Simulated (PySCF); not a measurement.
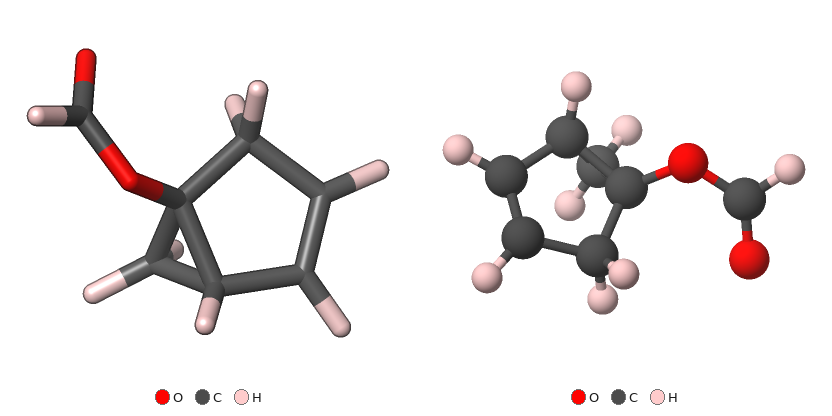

The same structure drawn twice, from different directions.

Geometry: a frame of a GFN2-xTB molecular-dynamics simulation, not a minimum.

### Which formula does it have?

C7H8O2, 17 atoms: 7 carbon, 8 hydrogen and 2 oxygen.

### Count the bonded pairs by element.

8 C–H, 7 C–C, 3 C–O.

### Write the SMILES.

O=CO[C@@]12CC=C[C@@H]1C2

The PBE0/pcSseg-1 NMR shielding run behind this (17 atoms in its input) needed 71 s (wall time) on one thread (processor not recorded).
